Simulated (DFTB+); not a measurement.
Geometry relaxation of C2H9GeN (part 1 of 5)

C2H9GeN, SMILES [CH3][GeH]([CH3])[NH2], computed with GFN1-xTB, R-SCC, dispersion built in (DFTB+ 25.1).

The geometry: force field.

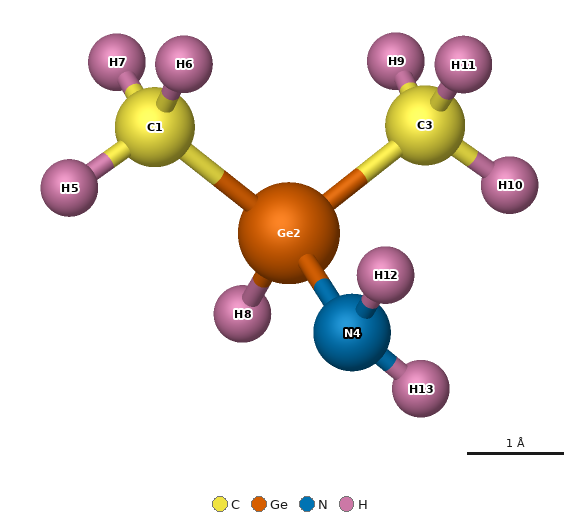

**Figure 1.** The starting structure (ball-and-stick view, seen at a tilt; atoms are numbered from 1 in the order of the input). Sticks mark near contacts. Bond lengths as drawn: C–Ge 1.88 to 1.91 Å, C–H 1.08 to 1.16 Å, Ge–H 1.53 Å, Ge–N 1.83 Å and H–N 0.98 to 1.04 Å.

## Input (dftb_in.hsd)
```
Geometry = GenFormat {
  <<< "geo.gen"
}

Driver = GeometryOptimisation {
  Optimiser = FIRE {}
  MaxSteps = 100
  Convergence = {
    GradElem = 0.001
  }
  AppendGeometries = Yes
}

Hamiltonian = xTB {
  Method = "GFN1-xTB"
}

Analysis = {
  PrintForces = Yes
}

Options = {
  WriteResultsTag = Yes
}

ParserOptions = {
  ParserVersion = 14
}
```

## File geo.gen
```
13 C
C Ge N H
   1  1     -0.929900      1.133300     -0.949500
   2  2     -0.278700     -0.477700     -0.219700
   3  1      1.608300     -0.291300      0.041600
   4  3     -1.032100     -0.815000      1.408800
   5  4     -2.069800      1.069500     -1.136000
   6  4     -0.781200      2.028000     -0.258200
   7  4     -0.455500      1.389700     -1.927300
   8  4     -0.509800     -1.624500     -1.208000
   9  4      2.138500     -0.065400     -0.873300
  10  4      2.046500     -1.233700      0.503500
  11  4      1.824900      0.543500      0.779500
  12  4     -0.834800     -0.032200      2.069800
  13  4     -0.706000     -1.659000      1.783500
```

Hardware: 1 thread of Intel Xeon (Sapphire Rapids), 64 GiB of memory available, shared host.

Launch command:
```bash
dftb+ > dftb.out
```

## The program's output
```
|  DFTB+ development version (commit: a23bfb2)

Reading input file 'dftb_in.hsd'
Parser version: 14

--------------------------------------------------------------------------------

Processed input in HSD format written to 'dftb_pin.hsd'

Starting initialization...
--------------------------------------------------------------------------------
OpenMP threads:              1
Chosen random seed:          572322771
Current stacksize:           unlimited
Mode:                        Geometry optimisation relaxation
Self consistent charges:     Yes
SCC-tolerance:                 0.100000E-04
Max. scc iterations:                    100
Shell resolved Hubbard:      Yes
Spin polarisation:           No
Nr. of up electrons:            13.000000
Nr. of down electrons:          13.000000
Periodic boundaries:         No
Electronic solver:           Relatively robust
Mixer:                       Broyden mixer
Mixing parameter:                  0.200000
Nr. of chrg. vec. in memory:            100
Max. SCC-cycles:                        100
Max. nr. of geometry steps:             100
tblite library version:      0.3.0
-> parametrization:          GFN1-xTB
-> repulsion:                Yes
-> dispersion:               Yes
-> halogen bonding:          Yes
-> electrostatics:           Yes
   -> isotropic:             Yes
   -> anisotropic:           No
   -> third-order:           Yes
Electronic temperature:              0.950045E-03 H      0.258520E-01 eV
Initial charges:             Set automatically (system chrg:   0.000E+00)
Included shells:             C:  s, p
                            Ge:  s, p, d
                             N:  s, p
                             H:  s, s2
Extra options:
                             Mulliken analysis
                             Force calculation
Force type                   original

--------------------------------------------------------------------------------

***  Geometry step: 0

 iSCC Total electronic   Diff electronic      SCC error
    1   -0.13776972E+02    0.00000000E+00    0.15330431E+01
    2   -0.14063345E+02   -0.13776972E+02    0.96622674E+00
    3   -0.14069427E+02   -0.28637263E+00    0.42496690E+00
    4   -0.14071365E+02   -0.60827209E-02    0.12721604E+00
    5   -0.14074048E+02   -0.19380736E-02    0.11337258E+00
    6   -0.14080574E+02   -0.26827930E-02    0.27933622E-01
    7   -0.14081033E+02   -0.65261405E-02    0.93123618E-02
    8   -0.14081064E+02   -0.45869976E-03    0.65514455E-02
    9   -0.14081078E+02   -0.30538472E-04    0.75001922E-03
   10   -0.14081078E+02   -0.14146144E-04    0.69531475E-03
   11   -0.14081078E+02    0.12351862E-07    0.32829072E-03
   12   -0.14081078E+02   -0.11648676E-06    0.12051021E-03
   13   -0.14081078E+02   -0.27491202E-07    0.58862971E-04
   14   -0.14081078E+02   -0.35350194E-08    0.17414052E-05

Total Energy:                      -13.9340176080 H         -379.1639 eV
Extrapolated to 0K:                -13.9340176080 H         -379.1639 eV
Total Mermin free energy:          -13.9340176080 H         -379.1639 eV
Force related energy:              -13.9340176080 H         -379.1639 eV

total energy  -1.3934018E+01 H       energy change -1.3934018E+01 H
gradient norm  1.0637190E-01 H/a0    max. gradient  3.9386989E-02 H/a0
step length    0.0000000E+00 a0      max. step      0.0000000E+00 a0

--------------------------------------------------------------------------------

***  Geometry step: 1

 iSCC Total electronic   Diff electronic      SCC error
    1   -0.14081208E+02    0.00000000E+00    0.26257038E-03
    2   -0.14081208E+02   -0.13041530E-03    0.16905921E-03
    3   -0.14081208E+02   -0.23609701E-08    0.47507692E-04
    4   -0.14081208E+02   -0.90037844E-09    0.29856884E-04
    5   -0.14081208E+02   -0.16846968E-10    0.56422780E-05

Total Energy:                      -13.9341303967 H         -379.1670 eV
Extrapolated to 0K:                -13.9341303967 H         -379.1670 eV
Total Mermin free energy:          -13.9341303967 H         -379.1670 eV
Force related energy:              -13.9341303967 H         -379.1670 eV

total energy  -1.3934130E+01 H       energy change -1.1278866E-04 H
gradient norm  1.0569279E-01 H/a0    max. gradient  3.9144255E-02 H/a0
step length    1.0637190E-03 a0      max. step      3.9386989E-04 a0

--------------------------------------------------------------------------------

***  Geometry step: 2

 iSCC Total electronic   Diff electronic      SCC error
    1   -0.14081468E+02    0.00000000E+00    0.52755317E-03
    2   -0.14081468E+02   -0.25988604E-03    0.34026170E-03
    3   -0.14081468E+02   -0.92515293E-08    0.94064026E-04
    4   -0.14081468E+02   -0.34973358E-08    0.59882965E-04
    5   -0.14081468E+02   -0.79275253E-10    0.11453012E-04
    6   -0.14081468E+02   -0.26061642E-09    0.31709055E-05

Total Energy:                      -13.9343531013 H         -379.1730 eV
Extrapolated to 0K:                -13.9343531013 H         -379.1730 eV
Total Mermin free energy:          -13.9343531013 H         -379.1730 eV
Force related energy:              -13.9343531013 H         -379.1730 eV

total energy  -1.3934353E+01 H       energy change -2.2270462E-04 H
gradient norm  1.0434383E-01 H/a0    max. gradient  3.8661221E-02 H/a0
step length    2.1206450E-03 a0      max. step      7.8532121E-04 a0

--------------------------------------------------------------------------------

***  Geometry step: 3

 iSCC Total electronic   Diff electronic      SCC error
    1   -0.14081856E+02    0.00000000E+00    0.78333846E-03
    2   -0.14081856E+02   -0.38755825E-03    0.50527778E-03
    3   -0.14081856E+02   -0.20557783E-07    0.13879639E-03
    4   -0.14081856E+02   -0.79708684E-08    0.88772161E-04
    5   -0.14081856E+02   -0.17158008E-09    0.16929297E-04
    6   -0.14081856E+02   -0.56232530E-09    0.47554502E-05

Total Energy:                      -13.9346800672 H         -379.1819 eV
Extrapolated to 0K:                -13.9346800672 H         -379.1819 eV
Total Mermin free energy:          -13.9346800672 H         -379.1819 eV
Force related energy:              -13.9346800672 H         -379.1819 eV

total energy  -1.3934680E+01 H       energy change -3.2696591E-04 H
gradient norm  1.0233930E-01 H/a0    max. gradient  3.7941973E-02 H/a0
step length    3.1640656E-03 a0      max. step      1.1719749E-03 a0

--------------------------------------------------------------------------------

***  Geometry step: 4

 iSCC Total electronic   Diff electronic      SCC error
    1   -0.14082368E+02    0.00000000E+00    0.10369376E-02
    2   -0.14082368E+02   -0.51267106E-03    0.66955370E-03
    3   -0.14082368E+02   -0.35669927E-07    0.18285769E-03
    4   -0.14082368E+02   -0.13896726E-07    0.11725545E-03
    5   -0.14082368E+02   -0.30773073E-09    0.22348293E-04
    6   -0.14082368E+02   -0.98213171E-09    0.62639887E-05

Total Energy:                      -13.9351030326 H         -379.1934 eV
Extrapolated to 0K:                -13.9351030326 H         -379.1934 eV
Total Mermin free energy:          -13.9351030326 H         -379.1934 eV
Force related energy:              -13.9351030326 H         -379.1934 eV

total energy  -1.3935103E+01 H       energy change -4.2296538E-04 H
gradient norm  9.9702760E-02 H/a0    max. gradient  3.6992983E-02 H/a0
step length    4.1873861E-03 a0      max. step      1.5515039E-03 a0

--------------------------------------------------------------------------------

***  Geometry step: 5

 iSCC Total electronic   Diff electronic      SCC error
    1   -0.14083003E+02    0.00000000E+00    0.12840361E-02
    2   -0.14083003E+02   -0.63455221E-03    0.83019672E-03
    3   -0.14083003E+02   -0.54023811E-07    0.22502751E-03
    4   -0.14083003E+02   -0.21182094E-07    0.14477783E-03
    5   -0.14083003E+02   -0.48802207E-09    0.27580180E-04
    6   -0.14083003E+02   -0.14996147E-08    0.77105960E-05

Total Energy:                      -13.9356113857 H         -379.2073 eV
Extrapolated to 0K:                -13.9356113857 H         -379.2073 eV
Total Mermin free energy:          -13.9356113857 H         -379.2073 eV
Force related energy:              -13.9356113857 H         -379.2073 eV

total energy  -1.3935611E+01 H       energy change -5.0835312E-04 H
gradient norm  9.6464559E-02 H/a0    max. gradient  3.5822565E-02 H/a0
step length    5.1842059E-03 a0      max. step      1.9216490E-03 a0

--------------------------------------------------------------------------------

***  Geometry step: 6

 iSCC Total electronic   Diff electronic      SCC error
    1   -0.14083756E+02    0.00000000E+00    0.15231513E-02
    2   -0.14083756E+02   -0.75261881E-03    0.98639915E-03
    3   -0.14083756E+02   -0.74875574E-07    0.26490320E-03
    4   -0.14083756E+02   -0.29589943E-07    0.17110417E-03
    5   -0.14083756E+02   -0.71647577E-09    0.32577257E-04
    6   -0.14083756E+02   -0.20990214E-08    0.90796310E-05

Total Energy:                      -13.9361924924 H         -379.2231 eV
Extrapolated to 0K:                -13.9361924924 H         -379.2231 eV
Total Mermin free energy:          -13.9361924924 H         -379.2231 eV
Force related energy:              -13.9361924924 H         -379.2231 eV

total energy  -1.3936192E+01 H       energy change -5.8110671E-04 H
gradient norm  9.2661766E-02 H/a0    max. gradient  3.4440810E-02 H/a0
step length    6.1483677E-03 a0      max. step      2.2802277E-03 a0

--------------------------------------------------------------------------------

***  Geometry step: 7

 iSCC Total electronic   Diff electronic      SCC error
    1   -0.14084721E+02    0.00000000E+00    0.19528349E-02
    2   -0.14084721E+02   -0.96537197E-03    0.12671909E-02
    3   -0.14084721E+02   -0.12085170E-06    0.33641923E-03
    4   -0.14084721E+02   -0.48231172E-07    0.21829477E-03
    5   -0.14084721E+02   -0.12467698E-08    0.41566651E-04
    6   -0.14084721E+02   -0.34279672E-08    0.11543397E-04
    7   -0.14084721E+02   -0.28739500E-09    0.13698287E-05

Total Energy:                      -13.9369032809 H         -379.2424 eV
Extrapolated to 0K:                -13.9369032809 H         -379.2424 eV
Total Mermin free energy:          -13.9369032809 H         -379.2424 eV
Force related energy:              -13.9369032809 H         -379.2424 eV

total energy  -1.3936903E+01 H       energy change -7.1078842E-04 H
gradient norm  8.7846855E-02 H/a0    max. gradient  3.2679218E-02 H/a0
step length    7.8832782E-03 a0      max. step      2.9255361E-03 a0

--------------------------------------------------------------------------------

***  Geometry step: 8

 iSCC Total electronic   Diff electronic      SCC error
    1   -0.14085941E+02    0.00000000E+00    0.24600633E-02
    2   -0.14085941E+02   -0.12197436E-02    0.16001044E-02
    3   -0.14085941E+02   -0.18832275E-06    0.41863568E-03
    4   -0.14085941E+02   -0.76221884E-07    0.27322972E-03
    5   -0.14085941E+02   -0.21893687E-08    0.52269741E-04
    6   -0.14085941E+02   -0.54009615E-08    0.14491918E-04
    7   -0.14085941E+02   -0.45642246E-09    0.17130720E-05

Total Energy:                      -13.9377464065 H         -379.2654 eV
Extrapolated to 0K:                -13.9377464065 H         -379.2654 eV
Total Mermin free energy:          -13.9377464065 H         -379.2654 eV
Force related energy:              -13.9377464065 H         -379.2654 eV

total energy  -1.3937746E+01 H       energy change -8.4312566E-04 H
gradient norm  8.1863831E-02 H/a0    max. gradient  3.0470320E-02 H/a0
step length    9.9551562E-03 a0      max. step      3.6973150E-03 a0

--------------------------------------------------------------------------------

***  Geometry step: 9

 iSCC Total electronic   Diff electronic      SCC error
    1   -0.14087461E+02    0.00000000E+00    0.30631742E-02
    2   -0.14087462E+02   -0.15199678E-02    0.19989755E-02
    3   -0.14087462E+02   -0.28324236E-06    0.51932413E-03
    4   -0.14087462E+02   -0.11633259E-06    0.33698066E-03
    5   -0.14087462E+02   -0.36935255E-08    0.64512934E-04
    6   -0.14087462E+02   -0.82678326E-08    0.17766296E-04
    7   -0.14087462E+02   -0.70297368E-09    0.21059728E-05

Total Energy:                      -13.9387123143 H         -379.2917 eV
Extrapolated to 0K:                -13.9387123143 H         -379.2917 eV
Total Mermin free energy:          -13.9387123143 H         -379.2917 eV
Force related energy:              -13.9387123143 H         -379.2917 eV

total energy  -1.3938712E+01 H       energy change -9.6590779E-04 H
gradient norm  7.4572938E-02 H/a0    max. gradient  2.7744407E-02 H/a0
step length    1.2394962E-02 a0      max. step      4.6077165E-03 a0

--------------------------------------------------------------------------------

***  Geometry step: 10

 iSCC Total electronic   Diff electronic      SCC error
    1   -0.14089331E+02    0.00000000E+00    0.37609522E-02
    2   -0.14089331E+02   -0.18689649E-02    0.24645496E-02
    3   -0.14089331E+02   -0.41104979E-06    0.63490143E-03
    4   -0.14089331E+02   -0.17180265E-06    0.40811922E-03
    5   -0.14089331E+02   -0.61908665E-08    0.78296863E-04
    6   -0.14089331E+02   -0.12241541E-07    0.21369853E-04
    7   -0.14089331E+02   -0.10503562E-08    0.25436076E-05

Total Energy:                      -13.9397732222 H         -379.3205 eV
Extrapolated to 0K:                -13.9397732222 H         -379.3205 eV
Total Mermin free energy:          -13.9397732222 H         -379.3205 eV
Force related energy:              -13.9397732222 H         -379.3205 eV

total energy  -1.3939773E+01 H       energy change -1.0609079E-03 H
gradient norm  6.5881031E-02 H/a0    max. gradient  2.4433720E-02 H/a0
step length    1.5219353E-02 a0      max. step      5.6636148E-03 a0

--------------------------------------------------------------------------------

***  Geometry step: 11

 iSCC Total electronic   Diff electronic      SCC error
    1   -0.14091599E+02    0.00000000E+00    0.45500917E-02
    2   -0.14091599E+02   -0.22672496E-02    0.29972393E-02
    3   -0.14091599E+02   -0.57388431E-06    0.76375462E-03
    4   -0.14091599E+02   -0.24477429E-06    0.48376427E-03
    5   -0.14091599E+02   -0.10347289E-07    0.93280455E-04
    6   -0.14091599E+02   -0.17444753E-07    0.25151208E-04
    7   -0.14091599E+02   -0.15188384E-08    0.30467190E-05

Total Energy:                      -13.9408766100 H         -379.3506 eV
Extrapolated to 0K:                -13.9408766100 H         -379.3506 eV
Total Mermin free energy:          -13.9408766100 H         -379.3506 eV
Force related energy:              -13.9408766100 H         -379.3506 eV

total energy  -1.3940877E+01 H       energy change -1.1033878E-03 H
gradient norm  5.5810902E-02 H/a0    max. gradient  2.0479837E-02 H/a0
step length    1.8418520E-02 a0      max. step      6.8617042E-03 a0

--------------------------------------------------------------------------------

***  Geometry step: 12

 iSCC Total electronic   Diff electronic      SCC error
    1   -0.14094311E+02    0.00000000E+00    0.54144460E-02
    2   -0.14094311E+02   -0.27112137E-02    0.35900248E-02
    3   -0.14094312E+02   -0.76653311E-06    0.90195459E-03
    4   -0.14094312E+02   -0.33443554E-06    0.55711356E-03
    5   -0.14094312E+02   -0.17321891E-07    0.10870271E-03
    6   -0.14094312E+02   -0.23648209E-07    0.28812421E-04
    7   -0.14094312E+02   -0.21138593E-08    0.39209713E-05
```

The DFTB+ run behind this (13 atoms in its input) took 1.1 s of wall time on one thread of Intel Xeon Platinum 8488C (Sapphire Rapids). The machine was shared with other jobs, which can slow a run.
